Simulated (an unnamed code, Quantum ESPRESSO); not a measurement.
# Mo(110) under a row of overlayers, part 2 of 7

Which overlayers raise and which lower the work function of Mo(110), and does electronegativity predict it?

Quantum ESPRESSO 7.5; plane-wave DFT, PBE, GBRV ultrasoft pseudopotentials; geometry by the unnamed code with PAW datasets.

So far. Step 2 (Relaxation with the unnamed code, clean face): The relaxation lowers the energy by 5 meV an atom. Held were the atoms numbered 1, 2 and 3; the forces quoted are those on the free ones.

### 3. SCF with pw.x, clean face

The effective screening medium with bc1 puts vacuum on both sides and removes the images along the normal. The slab must sit about z = 0, symmetry is kept, and the .esm1 file holds the planar potential.

Level of this step: plane-wave DFT, PBE, GBRV ultrasoft pseudopotentials (Quantum ESPRESSO 7.5).

Input file clean.esm.in:

```
&control
  prefix = 'clean.esm'
  outdir = './out'
  pseudo_dir = './pseudo'
  calculation = 'scf'
  tprnfor = .true.
/
&system
  ibrav = 0
  nat = 5
  ntyp = 1
  ecutwfc = 40
  ecutrho = 200
  occupations = 'smearing'
  smearing = 'mv'
  degauss = 0.02
  assume_isolated = 'esm'
  esm_bc = 'bc1'
/
&electrons
  conv_thr = 1e-07
  mixing_beta = 0.4
  electron_maxstep = 120
  mixing_mode = 'local-TF'
/
ATOMIC_SPECIES
  Mo  95.9500  mo_pbe_v1.uspp.F.UPF
CELL_PARAMETERS angstrom
  2.22738636070000 -1.57500000000000 0.00000000000000
  2.22738636070000 1.57500000000000 0.00000000000000
  0.00000000000000 0.00000000000000 24.90954544300000
ATOMIC_POSITIONS crystal
  Mo  0.000000000000 0.000000000000 -0.177705332315
  Mo  0.500000000000 0.500000000000 -0.088286343615
  Mo  0.000000000000 0.000000000000 0.001132644985
  Mo  0.500000000000 0.500000000000 0.091651296829
  Mo  0.000000000000 -0.000000000000 0.177705332315
K_POINTS automatic
  10 10 1 0 0 0
```

Started as:

```sh
$ OMP_NUM_THREADS=1 mpirun -n 4 pw.x -nk 4 -in clean.esm.in > clean.esm.out
```

Log:

```text
Program PWSCF v.7.5 starts
[citation notice left out]

     Parallel version (MPI & OpenMP), running on       4 processor cores
     Number of MPI processes:                 4
     Threads/MPI process:                     1

     MPI processes distributed on     1 nodes
[...]
Current dimensions of program PWSCF are:
     Max number of different atomic species (ntypx) = 10
     Max number of k-points (npk) =  40000
     Max angular momentum in pseudopotentials (lmaxx) =  4
     Message from routine setup:
     using ibrav=0 with symmetry is DISCOURAGED, use correct ibrav instead

     K-points division:     npool     =       4
     Subspace diagonalization in iterative solution of the eigenvalue problem:
     a serial algorithm will be used

     G-vector sticks info
     --------------------
     sticks:   dense  smooth     PW     G-vecs:    dense   smooth      PW
     Sum         399     315     99                56473    40267    7579

     Using Slab Decomposition

     bravais-lattice index     =            0
     lattice parameter (alat)  =       5.1551  a.u.
     unit-cell volume          =    1179.4201 (a.u.)^3
     number of atoms/cell      =            5
     number of atomic types    =            1
     number of electrons       =        70.00
     number of Kohn-Sham states=           42
     kinetic-energy cutoff     =      40.0000  Ry
     charge density cutoff     =     200.0000  Ry
     scf convergence threshold =      1.0E-07
     mixing beta               =       0.4000
     number of iterations used =            8  local-TF  mixing
     Exchange-correlation= SLA  PW   PBE  PBE
                           (   1   4   3   4   0   0   0)

     Effective Screening Medium Method
     =================================
     Boundary Conditions: Vacuum-Slab-Vacuum
     total charge in unit cell        =   0.0000
     grid points for fit at edges     =        4

     celldm(1)=   5.155135  celldm(2)=   0.000000  celldm(3)=   0.000000
     celldm(4)=   0.000000  celldm(5)=   0.000000  celldm(6)=   0.000000

     crystal axes: (cart. coord. in units of alat)
               a(1) = (   0.816497  -0.577350   0.000000 )
               a(2) = (   0.816497   0.577350   0.000000 )
               a(3) = (   0.000000   0.000000   9.131132 )

     reciprocal axes: (cart. coord. in units 2 pi/alat)
               b(1) = (  0.612372 -0.866025  0.000000 )
               b(2) = (  0.612372  0.866025 -0.000000 )
               b(3) = ( -0.000000  0.000000  0.109515 )

     PseudoPot. # 1 for Mo read from file:
     ./pseudo/mo_pbe_v1.uspp.F.UPF
     Pseudo is Ultrasoft + core correction, Zval = 14.0
     Generated by new atomic code, or converted to UPF format
     Using radial grid of  889 points,  6 beta functions with:
                l(1) =   0
                l(2) =   0
                l(3) =   1
                l(4) =   1
                l(5) =   2
                l(6) =   2
     Q(r) pseudized with  6 coefficients,  rinner =    1.000   1.000   1.000
                                                       1.000   1.000

     atomic species   valence    mass     pseudopotential
     Mo               14.00    95.95000     Mo( 1.00)

      4 Sym. Ops. (no inversion) found

   Cartesian axes

     site n.     atom                  positions (alat units)
         1        Mo     tau(   1) = (   0.0000000   0.0000000  -1.6226508  )
         2        Mo     tau(   2) = (   0.8164966   0.0000000  -0.8061542  )
         3        Mo     tau(   3) = (   0.0000000   0.0000000   0.0103423  )
         4        Mo     tau(   4) = (   0.8164966   0.0000000   0.8368801  )
         5        Mo     tau(   5) = (   0.0000000   0.0000000   1.6226508  )

     number of k points=    31  Marzari-Vanderbilt smearing, width (Ry)=  0.0200
                       cart. coord. in units 2pi/alat
        k(    1) = (   0.0000000   0.0000000   0.0000000), wk =   0.0200000
        k(    2) = (   0.0612372   0.0866025   0.0000000), wk =   0.0800000
        k(    3) = (   0.1224745   0.1732051   0.0000000), wk =   0.0800000
        k(    4) = (   0.1837117   0.2598076   0.0000000), wk =   0.0800000
        k(    5) = (   0.2449490   0.3464102   0.0000000), wk =   0.0800000
        k(    6) = (  -0.3061862  -0.4330127   0.0000000), wk =   0.0400000
        k(    7) = (   0.1224745  -0.0000000   0.0000000), wk =   0.0400000
        k(    8) = (   0.1837117   0.0866025   0.0000000), wk =   0.0800000
        k(    9) = (   0.2449490   0.1732051   0.0000000), wk =   0.0800000
        k(   10) = (   0.3061862   0.2598076   0.0000000), wk =   0.0800000
[...]
k(   31) = (  -0.6123724   0.0000000   0.0000000), wk =   0.0200000

     Dense  grid:    56473 G-vectors     FFT dimensions: (  24,  24, 216)

     Smooth grid:    40267 G-vectors     FFT dimensions: (  24,  24, 192)

     Check: negative core charge=   -0.000001

     Initial potential from superposition of free atoms

     starting charge      69.9947, renormalised to      70.0000

     negative rho (up, down):  3.679E-03 0.000E+00
     Starting wfcs are   65 randomized atomic wfcs

     Self-consistent Calculation

     iteration #  1     ecut=    40.00 Ry     beta= 0.40
     Davidson diagonalization with overlap
     ethr =  1.00E-02,  avg # of iterations =  1.1

     negative rho (up, down):  1.535E-03 0.000E+00

     total energy              =    -696.41678034 Ry
     estimated scf accuracy    <       2.05583227 Ry

     iteration #  2     ecut=    40.00 Ry     beta= 0.40
[...]
negative rho (up, down):  3.377E-04 0.000E+00

[...]
total energy              =    -696.42918469 Ry
     estimated scf accuracy    <       0.78411423 Ry

     iteration #  3     ecut=    40.00 Ry     beta= 0.40
[...]
negative rho (up, down):  1.203E-04 0.000E+00

[...]
total energy              =    -696.41736404 Ry
     estimated scf accuracy    <       0.22554871 Ry

     iteration #  4     ecut=    40.00 Ry     beta= 0.40
[...]
c_bands:  2 eigenvalues not converged
     c_bands:  2 eigenvalues not converged
     c_bands:  1 eigenvalues not converged
     c_bands:  1 eigenvalues not converged
[...]
estimated scf accuracy    <       0.02664947 Ry

     iteration # 11     ecut=    40.00 Ry     beta= 0.40
[...]
c_bands:  3 eigenvalues not converged
     c_bands:  1 eigenvalues not converged
[...]
negative rho (up, down):  3.982E-03 0.000E+00

[...]
total energy              =    -696.52130352 Ry
     estimated scf accuracy    <       0.00636184 Ry

     iteration # 12     ecut=    40.00 Ry     beta= 0.40
[...]
c_bands:  1 eigenvalues not converged
     c_bands:  2 eigenvalues not converged
     c_bands:  2 eigenvalues not converged
     c_bands:  3 eigenvalues not converged
[...]
negative rho (up, down):  1.117E-03 0.000E+00

[...]
total energy              =    -696.51759909 Ry
     estimated scf accuracy    <       0.01758596 Ry

     iteration # 13     ecut=    40.00 Ry     beta= 0.40
[...]
c_bands:  1 eigenvalues not converged
[...]
negative rho (up, down):  2.002E-03 0.000E+00

[...]
total energy              =    -696.51663938 Ry
     estimated scf accuracy    <       0.00351274 Ry

     iteration # 14     ecut=    40.00 Ry     beta= 0.40
[...]
c_bands:  1 eigenvalues not converged
[...]
negative rho (up, down):  4.281E-03 0.000E+00

[...]
total energy              =    -696.51521475 Ry
     estimated scf accuracy    <       0.00132511 Ry

[...]
iteration # 21     ecut=    40.00 Ry     beta= 0.40
[...]
negative rho (up, down):  3.716E-03 0.000E+00

[...]
total energy              =    -696.51095907 Ry
     estimated scf accuracy    <       0.00000524 Ry

     iteration # 22     ecut=    40.00 Ry     beta= 0.40
[...]
negative rho (up, down):  3.789E-03 0.000E+00

[...]
total energy              =    -696.51086842 Ry
     estimated scf accuracy    <       0.00000417 Ry

     iteration # 23     ecut=    40.00 Ry     beta= 0.40
[...]
negative rho (up, down):  3.874E-03 0.000E+00

[...]
total energy              =    -696.51063324 Ry
     estimated scf accuracy    <       0.00000164 Ry

     iteration # 24     ecut=    40.00 Ry     beta= 0.40
[...]
negative rho (up, down):  3.853E-03 0.000E+00

[...]
total energy              =    -696.51065625 Ry
     estimated scf accuracy    <       0.00000057 Ry

     iteration # 25     ecut=    40.00 Ry     beta= 0.40
[...]
negative rho (up, down):  3.817E-03 0.000E+00

[...]
total energy              =    -696.51063919 Ry
     estimated scf accuracy    <       0.00000018 Ry

     iteration # 26     ecut=    40.00 Ry     beta= 0.40
[...]
negative rho (up, down):  3.821E-03 0.000E+00

[...]
total energy              =    -696.51055768 Ry
     estimated scf accuracy    <       0.00000021 Ry

     iteration # 27     ecut=    40.00 Ry     beta= 0.40
[...]
negative rho (up, down):  3.824E-03 0.000E+00

[...]
total energy              =    -696.51056231 Ry
     estimated scf accuracy    <       0.00000018 Ry

     iteration # 28     ecut=    40.00 Ry     beta= 0.40
[...]
negative rho (up, down):  3.849E-03 0.000E+00

[...]
End of self-consistent calculation

          k = 0.0000 0.0000 0.0000 (  4987 PWs)   bands (ev):

   -66.0015 -65.9405 -65.8216 -65.6572 -65.6293 -40.5641 -40.3068 -39.8906
   -39.6878 -39.5867 -39.5251 -39.3943 -39.3307 -39.3242 -39.3213 -39.2938
   -39.1741 -39.1465 -39.0406 -39.0297 -11.5810 -10.6683  -9.9221  -9.6409
    -9.5239  -7.9873  -7.6132  -6.9844  -6.4185  -6.2379  -6.1446  -6.0723
    -5.9506  -5.7414  -5.5136  -4.8594  -4.2681  -3.5729  -3.4272  -3.3387
    -3.3223  -3.2205

          k = 0.0612 0.0866 0.0000 (  5010 PWs)   bands (ev):

   -65.9841 -65.9261 -65.8117 -65.6465 -65.6194 -40.5288 -40.2968 -39.9352
   -39.7302 -39.6167 -39.5732 -39.4002 -39.3772 -39.3743 -39.3544 -39.3305
   -39.2243 -39.1914 -39.0816 -39.0699 -11.2661 -10.3735  -9.6228  -9.3381
    -9.2147  -7.9028  -7.5535  -6.9423  -6.5713  -6.4146  -6.3012  -6.1976
    -5.9761  -5.7788  -5.3876  -4.8764  -4.4221  -4.2797  -3.7091  -3.6283
    -3.3200  -3.2978

          k = 0.1225 0.1732 0.0000 (  5028 PWs)   bands (ev):

   -65.9371 -65.8879 -65.7871 -65.6184 -65.5936 -40.4354 -40.2945 -40.0827
   -39.9041 -39.7836 -39.6260 -39.5490 -39.5278 -39.4393 -39.4059 -39.3958
   -39.3220 -39.3042 -39.1145 -39.0980 -10.4635  -9.7326  -8.9851  -8.7583
    -8.5854  -7.7048  -7.4623  -7.1077  -6.8478  -6.7208  -6.5111  -6.4419
    -6.2288  -5.7587  -5.5751  -4.8082  -4.5823  -3.7844  -3.7250  -3.6344
    -3.5447  -3.3047

          k = 0.1837 0.2598 0.0000 (  5057 PWs)   bands (ev):

   -65.8746 -65.8399 -65.7605 -65.5835 -65.5617 -40.3891 -40.3824 -40.2465
   -40.1880 -39.9573 -39.8145 -39.7285 -39.6576 -39.5310 -39.4581 -39.4396
   -39.3748 -39.3105 -39.1266 -39.1072  -9.6660  -9.4505  -8.9729  -8.5184
    -8.4029  -7.6421  -7.5234  -7.3264  -7.1704  -6.8088  -6.5320  -6.1808
    -6.1158  -5.5132  -5.4168  -3.7036  -3.5547  -3.4873  -3.3925  -3.3255
    -3.0948  -2.7957

          k = 0.2449 0.3464 0.0000 (  5070 PWs)   bands (ev):

   -65.8162 -65.7999 -65.7466 -65.5550 -65.5360 -40.5693 -40.5251 -40.4387
   -40.2553 -40.1345 -39.8938 -39.7578 -39.6955 -39.6229 -39.5866 -39.4262
   -39.3492 -39.3285 -39.1331 -39.1123  -9.6472  -9.5971  -9.0942  -8.7671
    -8.3891  -7.9117  -7.8012  -7.4884  -7.4499  -7.1386  -6.3465  -5.6802
    -5.2282  -4.3859  -3.8511  -3.4967  -3.1898  -3.1402  -2.9637  -2.7812
    -2.6757  -2.5182

          k =-0.3062-0.4330 0.0000 (  5048 PWs)   bands (ev):

   -65.7900 -65.7814 -65.7480 -65.5441 -65.5262 -40.6499 -40.5860 -40.5400
   -40.3001 -40.2150 -39.7917 -39.7443 -39.6959 -39.6957 -39.6881 -39.4006
   -39.3658 -39.3241 -39.1364 -39.1136  -9.7662  -9.7180  -9.1372  -8.8970
    -8.4068  -8.0175  -7.8981  -7.6068  -7.5739  -7.3540  -5.9848  -5.3897
    -4.7891  -3.8132  -3.2474  -3.2168  -3.1963  -2.9911  -2.9187  -2.7331
    -2.6478  -2.0426

[...]
the Fermi energy is    -4.6361 ev

!    total energy              =    -696.51052952 Ry
     estimated scf accuracy    <       0.00000002 Ry
     smearing contrib. (-TS)   =      -0.00139751 Ry
     internal energy E=F+TS    =    -696.50913201 Ry

     The total energy is F=E-TS. E is the sum of the following terms:
     one-electron contribution =   16874.72841315 Ry
     hartree contribution      =   -8460.40050888 Ry
     xc contribution           =     -96.58087860 Ry
     ewald contribution        =   -9014.25615769 Ry

     convergence has been achieved in  28 iterations

     negative rho (up, down):  3.849E-03 0.000E+00

     Forces acting on atoms (cartesian axes, Ry/au):

     atom    1 type  1   force =     0.00000000    0.00000000    0.02112696
     atom    2 type  1   force =     0.00000000    0.00000000   -0.02598056
     atom    3 type  1   force =     0.00000000    0.00000000    0.00525034
     atom    4 type  1   force =     0.00000000    0.00000000    0.00081903
     atom    5 type  1   force =     0.00000000    0.00000000   -0.00121123

     Total force =     0.033927     Total SCF correction =     0.001136

[...]
=------------------------------------------------------------------------------=
   JOB DONE.
=------------------------------------------------------------------------------=
[...]
```

This step gave:

| Quantity | Value |
| --- | --- |
| free energy | -9476.5085 eV |
| Fermi energy | -4.636 eV |
| vacuum line at the lower end of the cell, over the Fermi level | 4.698 eV |
| vacuum line at the upper end of the cell, over the Fermi level | 4.574 eV |

The potential energy, planar mean oscillates, so the rows of the table below give means over windows of 2.19 Å about each position, cut where the curve ends. Its maxima inside the range that stand out by 2 % of the span (Å: eV): -3.3: -2.14, -1.0: -2.34, 1.1: -2.06, 3.3: -2.98. Its minima: -4.4: -34.1, -2.2: -34.7, 0.0: -34.6, 2.3: -34.7, 4.4: -34.1.

Electrostatic potential energy of an electron; zero at the Fermi level. Potential energy, planar mean against z; means over each step:

```csv
z (Å),"potential energy, planar mean (eV)"
-11.35,4.70
-9.16,4.69
-6.97,4.29
-4.79,-15.2
-2.60,-16.4
-0.41,-16.4
1.78,-16.3
3.97,-16.6
6.16,1.89
8.35,4.56
10.54,4.57
```

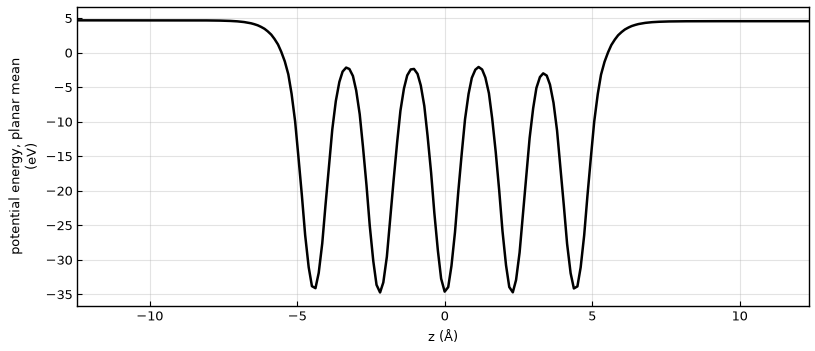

Potential energy, planar mean, plotted against z.

The vacuum levels are read from the outermost 0.7 Å of the cell on either side.

The run needed 28 iterations to bring the estimated error under 1e-07 Ry; the largest force on any atom, held or free, is 0.67 eV/Å.

Inside the slab this potential holds the local part of the pseudopotentials, which can be repulsive at the nuclei; only its value in the vacuum has a meaning of its own.

(Part 2 of 7 ends here.)

[Logs are printed without paths, hosts, clocks, repeated set-up lines and the standing remarks that a program may print on its own settings, such as how far it seeks lower states.]

[Hosts, paths, dates, database ids (printed as entryN), source tags and the programs' standing remarks are cut or masked in the printed files.]

[Maps of the electrostatic potential energy from the unnamed code leave out the sawtooth potential of an applied field or a dipole correction, so their vacuum need not be flat; planar profiles and work functions include it.]
